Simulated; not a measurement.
# TiSe2: how the settings move a single-point run

Aim: see which settings change the result for TiSe2, by how much, and at what cost. The cell is built on a prototype (1T monolayer) and needn't be the phase found in nature.

Program: an electronic-structure code. Level of theory: reference: DFT, PBE, plane waves, PAW. These are calculated values, not measurements.

2 further runs of the same task are left out: 1 that didn't finish, 1 set aside as unsound or not needed.

## Step 1: The structure to begin with

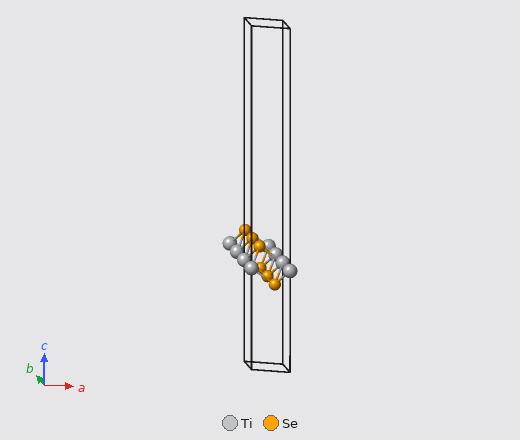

Start, viewed slightly off an axis; titanium light grey, selenium orange. 1×3×1 cells are drawn. Atoms on the faces are drawn again on the opposite ones.

Coordinates:

```
CELL_PARAMETERS angstrom
3.55650 0.00000 0.00000
-1.77825 3.08002 0.00000
0.00000 0.00000 30.49028
ATOMIC_POSITIONS crystal
Ti 0.00000 0.00000 0.29518
Se 0.33333 0.66667 0.34501
Se 0.66667 0.33333 0.24534
```

## Step 2: Baseline

input.yaml

```yaml
crystal:
  lattice:
    - [3.5564984822, 0.0, 0.0]
    - [-1.7782492411, 3.0800180341, 0.0]
    - [0.0, 0.0, 30.4902849928]
  atoms:
    - { symbol: Ti, position: [0.0, 0.0, 0.2951759881] }
    - { symbol: Se, position: [0.3333333333, 0.6666666667, 0.3450125327] }
    - { symbol: Se, position: [0.6666666667, 0.3333333333, 0.2453394435] }
  periodic: [true, true, false]
kpoints:
  mp_grid: { grid: [6, 6, 1] }
hamiltonian:
  xc: pbe
scf:
  occupations: { method: fermi_dirac, width: 0.02 }
  n_extra_bands: 4
output:
  forces: true
  stress: true
  eigenvalues: true
```

Started as:

```
$ dft run input.yaml --threads 4 --pin off --max-ram 4608MiB --backend cpu --events-out ev --progress --plain --runs-dir out
```

Output, shortened:

```text
Warning: RAYON_NUM_THREADS=4 ignored (pool sized by the plan → 4); use --threads N
scf.n_extra_bands = 4 over 22 filled bands (N_el = 44.0): the run solves 26 bands
[...]
Pseudopotentials: kind: paw
Pseudopotential: Ti, paw, valence charge 12, recommended cutoff 420 eV (normal), Ti.paw
Pseudopotential: Se, paw, valence charge 16, recommended cutoff 420 eV (normal), Se.paw
Functional definition: PBE
[...]
Crystal: 3 atoms, lattice volume = 333.993 Å³
Basis set: ecut = 420 eV, 6455 PW (Γ), exchange–correlation on 48×48×432 points (8 copies of the dense FFT grid, shifted against one another)
Bands: 26, of which v1, the nominal top of the filled ones, is band 22 counted from 1 (21 counted from 0)
Symmetry: 12 space group operations
Space group: P-3m1 (ITA 164), of the structure as read, at distance tolerance 6.9e-5 Å
k-points: 7 of 36
[...]
SCF iter   1: F=—  HF=-13441.177405 eV  |F-HF|=—  |Δ(HF+E_count)|=         —  Δρ=8.47e-4  dr2=1.94e-3  ethr=1.77e-3  ⟨swp⟩=12.6  Hψ=1015  notcnv=0
[...]
SCF iter   6: F=-13441.172290 eV  HF=-13441.172290 eV  |F-HF|=1.30e-7  |Δ(HF+E_count)|=   8.64e-7  Δρ=3.60e-6  dr2=8.50e-8  ethr=2.27e-10  ⟨swp⟩=10.3  Hψ=998  notcnv=0
[...]
SCF converged after 6 iterations
Free energy (F): -13441.172290 eV
[...]
E sigma→0 (E₀):  -13441.171173 eV
Entropy (-TS):   -0.002235 eV (-0.745 meV/atom)
Fermi energy:    -5.328359 eV
[...]
--- Forces (eV/Å), atoms counted from 1 ---
  atom   1  Ti    -0.00000000     0.00000000     0.00000000
  atom   2  Se     0.00000000    -0.00000000     0.27021839
  atom   3  Se     0.00000000     0.00000000    -0.27021839
[...]
--- 2D stress c σ (N/m, compression-positive) ---
       -0.017577       0.000000       0.000000
        0.000000      -0.017577       0.000000
        0.000000       0.000000       0.000000
  P = ½ c Tr σ = -0.0176 N/m
--- Band table (eV; the first three rows and the last of 7) ---
  k-point 0: bands = ["-62.9967", "-52.5650", "-52.5650", "-52.5647", "-52.5647", "-52.5404", "-52.5404", "-52.5401", "-52.5401", "-52.5284", "-52.5281", "-39.2265", "-39.2093", "-39.2093", "-19.0002", "-18.0234", "-9.8093", "-7.6618", "-7.6618", "-6.6787", "-4.9636", "-4.9636", [...]
[...]
```

It took 2.8 s on 4 threads of Arm Neoverse N1, shared host; peak memory 0.76 GiB.

## Step 3: Changing settings: occupations.method methfessel_paxton, occupations.width 0.001

input.yaml, as its differences from that of step 2:

```diff
@@ -15,3 +15,3 @@
 scf:
-  occupations: { method: fermi_dirac, width: 0.02 }
+  occupations: { method: methfessel_paxton, width: 0.001 }
   n_extra_bands: 4
```

Started as:

```
$ dft run input.yaml --threads 4 --pin off --max-ram 4608MiB --backend cpu --events-out ev --progress --plain --runs-dir out
```

Output, shortened:

```text
Warning: RAYON_NUM_THREADS=4 ignored (pool sized by the plan → 4); use --threads N
scf.n_extra_bands = 4 over 22 filled bands (N_el = 44.0): the run solves 26 bands
[...]
[... 4 set-up lines as earlier in the session ...]
[...]
Crystal: 3 atoms, lattice volume = 333.993 Å³
Basis set: ecut = 420 eV, 6455 PW (Γ), exchange–correlation on 48×48×432 points (8 copies of the dense FFT grid, shifted against one another)
Bands: 26, of which v1, the nominal top of the filled ones, is band 22 counted from 1 (21 counted from 0)
[... 2 set-up lines as earlier in the session ...]
k-points: 7 of 36
[...]
SCF converged after 11 iterations
Stability not checked: this state was not tested for a lower state beside it, because cold or Methfessel-Paxton smearing, or corrected tetrahedra, fill the levels in a way that the test cannot read (fill_not_monotonic; see scf.lower_state_search)
Free energy (F): -13441.170175 eV
[...]
E sigma→0 (E₀):  -13441.170170 eV
Entropy (-TS):   -0.000021 eV (-0.007 meV/atom)
Fermi energy:    -5.341124 eV
[...]
--- Forces (eV/Å), atoms counted from 1 ---
  atom   1  Ti     0.00000000    -0.00000000     0.00000000
  atom   2  Se     0.00000000    -0.00000000     0.27041768
  atom   3  Se     0.00000000     0.00000000    -0.27041768
[...]
--- 2D stress c σ (N/m, compression-positive) ---
       -0.017395       0.000000       0.000000
        0.000000      -0.017395       0.000000
        0.000000       0.000000       0.000000
  P = ½ c Tr σ = -0.0174 N/m
--- Band table (eV; the first three rows and the last of 7) ---
[... band rows left out ...]
[...]
```

It took 3.4 s on 4 threads of Arm Neoverse N1, shared host; peak memory 0.76 GiB.

Changing the smearing hardly moves the energy: +0.3 meV/atom. Cost: 11 SCF cycles against 6.

## Step 4: Changed: occupations.width 0.001

input.yaml, as its differences from that of step 2:

```diff
@@ -15,3 +15,3 @@
 scf:
-  occupations: { method: fermi_dirac, width: 0.02 }
+  occupations: { method: fermi_dirac, width: 0.001 }
   n_extra_bands: 4
```

Started as:

```
$ dft run input.yaml --threads 4 --pin off --max-ram 4608MiB --backend cpu --events-out ev --progress --plain --runs-dir out
```

Output, shortened:

```text
Warning: RAYON_NUM_THREADS=4 ignored (pool sized by the plan → 4); use --threads N
scf.n_extra_bands = 4 over 22 filled bands (N_el = 44.0): the run solves 26 bands
[...]
[... 4 set-up lines as earlier in the session ...]
[...]
Crystal: 3 atoms, lattice volume = 333.993 Å³
Basis set: ecut = 420 eV, 6455 PW (Γ), exchange–correlation on 48×48×432 points (8 copies of the dense FFT grid, shifted against one another)
Bands: 26, of which v1, the nominal top of the filled ones, is band 22 counted from 1 (21 counted from 0)
[... 2 set-up lines as earlier in the session ...]
k-points: 7 of 36
[...]
SCF iter   1: F=—  HF=-13441.175375 eV  |F-HF|=—  |Δ(HF+E_count)|=         —  Δρ=8.47e-4  dr2=1.94e-3  ethr=1.77e-3  ⟨swp⟩=12.6  Hψ=1016  notcnv=0
[...]
SCF iter   9: F=-13441.170260 eV  HF=-13441.170260 eV  |F-HF|=2.73e-8  |Δ(HF+E_count)|=   5.98e-7  Δρ=2.42e-6  dr2=5.52e-8  ethr=2.27e-10  ⟨swp⟩=9.0  Hψ=890  notcnv=0
[...]
SCF converged after 9 iterations
Free energy (F): -13441.170260 eV
[...]
E sigma→0 (E₀):  -13441.170207 eV
Entropy (-TS):   -0.000106 eV (-0.035 meV/atom)
Fermi energy:    -5.340528 eV
[...]
--- Forces (eV/Å), atoms counted from 1 ---
  atom   1  Ti     0.00000000     0.00000000     0.00000000
  atom   2  Se     0.00000000    -0.00000000     0.27042605
  atom   3  Se     0.00000000     0.00000000    -0.27042605
[...]
--- 2D stress c σ (N/m, compression-positive) ---
       -0.017479      -0.000000       0.000000
        0.000000      -0.017479       0.000000
        0.000000       0.000000       0.000000
  P = ½ c Tr σ = -0.0175 N/m
--- Band table (eV; the first three rows and the last of 7) ---
[... band rows left out ...]
[...]
```

Run time: 3.1 s. Hardware: 4 threads of Arm Neoverse N1, shared host; peak memory 0.76 GiB.

Changing the smearing leaves the energy as it was (+0.3 meV/atom). Cost: 9 SCF cycles against 6.

## Step 5: Changing settings: occupations.method cold, occupations.width 0.05

input.yaml, as its differences from that of step 2:

```diff
@@ -15,3 +15,3 @@
 scf:
-  occupations: { method: fermi_dirac, width: 0.02 }
+  occupations: { method: cold, width: 0.05 }
   n_extra_bands: 4
```

Started as:

```
$ dft run input.yaml --threads 4 --pin off --max-ram 4608MiB --backend cpu --events-out ev --progress --plain --runs-dir out
```

Output, shortened:

```text
Warning: RAYON_NUM_THREADS=4 ignored (pool sized by the plan → 4); use --threads N
scf.n_extra_bands = 4 over 22 filled bands (N_el = 44.0): the run solves 26 bands
[...]
[... 4 set-up lines as earlier in the session ...]
[...]
Crystal: 3 atoms, lattice volume = 333.993 Å³
Basis set: ecut = 420 eV, 6455 PW (Γ), exchange–correlation on 48×48×432 points (8 copies of the dense FFT grid, shifted against one another)
Bands: 26, of which v1, the nominal top of the filled ones, is band 22 counted from 1 (21 counted from 0)
[... 2 set-up lines as earlier in the session ...]
k-points: 7 of 36
[...]
SCF converged after 6 iterations
Stability not checked: this state was not tested for a lower state beside it, because cold or Methfessel-Paxton smearing, or corrected tetrahedra, fill the levels in a way that the test cannot read (fill_not_monotonic; see scf.lower_state_search)
Free energy (F): -13441.171173 eV
[...]
E sigma→0 (E₀):  -13441.170833 eV
Entropy (-TS):   -0.001021 eV (-0.340 meV/atom)
Fermi energy:    -5.323645 eV
[...]
--- Forces (eV/Å), atoms counted from 1 ---
  atom   1  Ti     0.00000000    -0.00000000     0.00000000
  atom   2  Se     0.00000000    -0.00000000     0.27039463
  atom   3  Se     0.00000000     0.00000000    -0.27039463
[...]
--- 2D stress c σ (N/m, compression-positive) ---
       -0.017505       0.000000       0.000000
        0.000000      -0.017505       0.000000
        0.000000       0.000000       0.000000
  P = ½ c Tr σ = -0.0175 N/m
--- Band table (eV; the first three rows and the last of 7) ---
[... band rows left out ...]
[...]
```

It took 2.8 s on 4 threads of Arm Neoverse N1, shared host; peak memory 0.76 GiB.

Changing the smearing leaves the energy as it was (+0.1 meV/atom).

## Step 6: Changed: occupations.method gaussian, occupations.width 0.001

input.yaml, as its differences from that of step 2:

```diff
@@ -15,3 +15,3 @@
 scf:
-  occupations: { method: fermi_dirac, width: 0.02 }
+  occupations: { method: gaussian, width: 0.001 }
   n_extra_bands: 4
```

Started as:

```
$ dft run input.yaml --threads 4 --pin off --max-ram 4608MiB --backend cpu --events-out ev --progress --plain --runs-dir out
```

Output, shortened:

```text
Warning: RAYON_NUM_THREADS=4 ignored (pool sized by the plan → 4); use --threads N
scf.n_extra_bands = 4 over 22 filled bands (N_el = 44.0): the run solves 26 bands
[...]
[... 4 set-up lines as earlier in the session ...]
[...]
Crystal: 3 atoms, lattice volume = 333.993 Å³
Basis set: ecut = 420 eV, 6455 PW (Γ), exchange–correlation on 48×48×432 points (8 copies of the dense FFT grid, shifted against one another)
Bands: 26, of which v1, the nominal top of the filled ones, is band 22 counted from 1 (21 counted from 0)
[... 2 set-up lines as earlier in the session ...]
k-points: 7 of 36
[...]
SCF iter   1: F=—  HF=-13441.175312 eV  |F-HF|=—  |Δ(HF+E_count)|=         —  Δρ=8.47e-4  dr2=1.94e-3  ethr=1.77e-3  ⟨swp⟩=12.6  Hψ=1016  notcnv=0
[...]
SCF iter  11: F=-13441.170197 eV  HF=-13441.170197 eV  |F-HF|=2.38e-7  |Δ(HF+E_count)|=   5.99e-7  Δρ=1.60e-6  dr2=8.88e-9  ethr=2.27e-10  ⟨swp⟩=5.6  Hψ=917  notcnv=0
[...]
SCF converged after 11 iterations
Free energy (F): -13441.170197 eV
[...]
E sigma→0 (E₀):  -13441.170175 eV
Entropy (-TS):   -0.000043 eV (-0.014 meV/atom)
Fermi energy:    -5.341161 eV
[...]
--- Forces (eV/Å), atoms counted from 1 ---
  atom   1  Ti     0.00000000     0.00000000     0.00000000
  atom   2  Se     0.00000000    -0.00000000     0.27038473
  atom   3  Se     0.00000000     0.00000000    -0.27038473
[...]
--- 2D stress c σ (N/m, compression-positive) ---
       -0.017660       0.000000       0.000000
        0.000000      -0.017660       0.000000
        0.000000       0.000000       0.000000
  P = ½ c Tr σ = -0.0177 N/m
--- Band table (eV; the first three rows and the last of 7) ---
[... band rows left out ...]
[...]
```

It took 3.4 s on 4 threads of Arm Neoverse N1, shared host; peak memory 0.76 GiB.

Changing the smearing leaves the energy as it was (+0.3 meV/atom). Cost: 11 SCF cycles against 6.

## Step 7: Changed: mixing.beta 0.05

input.yaml, as its differences from that of step 2:

```diff
@@ -17,2 +17,4 @@
   n_extra_bands: 4
+  mixing: { beta: 0.05 }
+  max_iter: 82
 output:
```

Started as:

```
$ dft run input.yaml --threads 4 --pin off --max-ram 4608MiB --backend cpu --events-out ev --progress --plain --runs-dir out
```

Output, shortened:

```text
Warning: RAYON_NUM_THREADS=4 ignored (pool sized by the plan → 4); use --threads N
scf.n_extra_bands = 4 over 22 filled bands (N_el = 44.0): the run solves 26 bands
[...]
[... 4 set-up lines as earlier in the session ...]
[...]
Crystal: 3 atoms, lattice volume = 333.993 Å³
Basis set: ecut = 420 eV, 6455 PW (Γ), exchange–correlation on 48×48×432 points (8 copies of the dense FFT grid, shifted against one another)
Bands: 26, of which v1, the nominal top of the filled ones, is band 22 counted from 1 (21 counted from 0)
[... 2 set-up lines as earlier in the session ...]
k-points: 7 of 36
[...]
SCF iter   1: F=—  HF=-13441.177405 eV  |F-HF|=—  |Δ(HF+E_count)|=         —  Δρ=8.47e-4  dr2=1.94e-3  ethr=1.77e-3  ⟨swp⟩=12.6  Hψ=1015  notcnv=0
[...]
SCF iter  10: F=-13441.172290 eV  HF=-13441.172290 eV  |F-HF|=2.42e-7  |Δ(HF+E_count)|=   2.36e-6  Δρ=5.17e-6  dr2=9.96e-8  ethr=2.27e-10  ⟨swp⟩=8.4  Hψ=1113  notcnv=0
[...]
SCF converged after 10 iterations
Free energy (F): -13441.172290 eV
[...]
E sigma→0 (E₀):  -13441.171173 eV
Entropy (-TS):   -0.002235 eV (-0.745 meV/atom)
Fermi energy:    -5.328636 eV
[...]
--- Forces (eV/Å), atoms counted from 1 ---
  atom   1  Ti     0.00000000    -0.00000000     0.00000000
  atom   2  Se     0.00000000    -0.00000000     0.27021815
  atom   3  Se     0.00000000     0.00000000    -0.27021815
[...]
--- 2D stress c σ (N/m, compression-positive) ---
       -0.017833       0.000000       0.000000
        0.000000      -0.017833       0.000000
        0.000000       0.000000       0.000000
  P = ½ c Tr σ = -0.0178 N/m
--- Band table (eV; the first three rows and the last of 7) ---
[... band rows left out ...]
[...]
```

It took 3.3 s on 4 threads of Arm Neoverse N1, shared host; peak memory 0.75 GiB.

Same state: the changed mixing leaves the energy within 0.5 meV/atom. Cost: 10 SCF cycles against 6.

## Step 8: Variant: xc pbesol

input.yaml, as its differences from that of step 2:

```diff
@@ -13,3 +13,3 @@
 hamiltonian:
-  xc: pbe
+  xc: pbesol
 scf:
```

Started as:

```
$ dft run input.yaml --threads 4 --pin off --max-ram 4608MiB --backend cpu --events-out ev --progress --plain --runs-dir out
```

Output, shortened:

```text
Warning: RAYON_NUM_THREADS=4 ignored (pool sized by the plan → 4); use --threads N
scf.n_extra_bands = 4 over 22 filled bands (N_el = 44.0): the run solves 26 bands
[...]
[... 3 set-up lines as earlier in the session ...]
Functional definition: PBEsol
[...]
Crystal: 3 atoms, lattice volume = 333.993 Å³
Basis set: ecut = 420 eV, 6455 PW (Γ), exchange–correlation on 48×48×432 points (8 copies of the dense FFT grid, shifted against one another)
Bands: 26, of which v1, the nominal top of the filled ones, is band 22 counted from 1 (21 counted from 0)
[... 2 set-up lines as earlier in the session ...]
k-points: 7 of 36
[...]
SCF iter   1: F=—  HF=-13325.619239 eV  |F-HF|=—  |Δ(HF+E_count)|=         —  Δρ=1.82e-3  dr2=1.05e-2  ethr=1.77e-3  ⟨swp⟩=12.4  Hψ=1043  notcnv=0
[...]
SCF iter   6: F=-13325.610544 eV  HF=-13325.610543 eV  |F-HF|=3.22e-7  |Δ(HF+E_count)|=   1.19e-6  Δρ=5.14e-6  dr2=9.11e-8  ethr=2.27e-10  ⟨swp⟩=7.1  Hψ=1137  notcnv=0
[...]
SCF converged after 6 iterations
Free energy (F): -13325.610544 eV
[...]
E sigma→0 (E₀):  -13325.609423 eV
Entropy (-TS):   -0.002240 eV (-0.747 meV/atom)
Fermi energy:    -5.402761 eV
[...]
--- Forces (eV/Å), atoms counted from 1 ---
  atom   1  Ti    -0.00000000     0.00000000     0.00000000
  atom   2  Se    -0.00000000    -0.00000000    -0.04738256
  atom   3  Se    -0.00000000     0.00000000     0.04738256
[...]
--- 2D stress c σ (N/m, compression-positive) ---
       -2.182701       0.000000       0.000000
        0.000000      -2.182701       0.000000
        0.000000       0.000000       0.000000
  P = ½ c Tr σ = -2.1827 N/m
--- Band table (eV; the first three rows and the last of 7) ---
[... band rows left out ...]
[...]
```

Run time: 2.9 s. Hardware: 4 threads of Arm Neoverse N1, shared host; peak memory 0.76 GiB.

A change of functional puts the total energy on another scale; the largest force goes from 0.27 to 0.05 eV/Å.

## Step 9: All runs together

```tsv
run	ending	energy change	gap (eV)	force (eV/Å)	cycles	time
reference	converged	0	0.00	0.27	6	2.8 s
1: occupations.method methfessel_paxton, occupations.width 0.001	converged	+0.3 meV/atom (σ→0)	0.00	0.27	11	3.4 s
2: occupations.width 0.001	converged	+0.3 meV/atom (σ→0)	0.00	0.27	9	3.1 s
3: occupations.method cold, occupations.width 0.05	converged	+0.1 meV/atom (σ→0)	0.00	0.27	6	2.8 s
4: occupations.method gaussian, occupations.width 0.001	converged	+0.3 meV/atom (σ→0)	0.00	0.27	11	3.4 s
5: mixing.beta 0.05	converged	0.0 meV/atom	0.00	0.27	10	3.3 s
6: xc pbesol	converged	not comparable	0.00	0.05	6	2.9 s
```

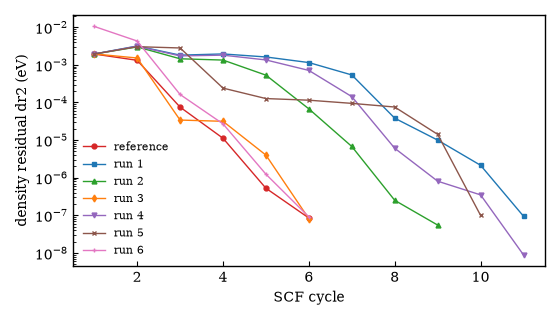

Residual by cycle in the longest SCF loop of each run; runs are numbered as in the table.

The reference has no spin polarisation; with Ti present, a magnetic state may lie lower.
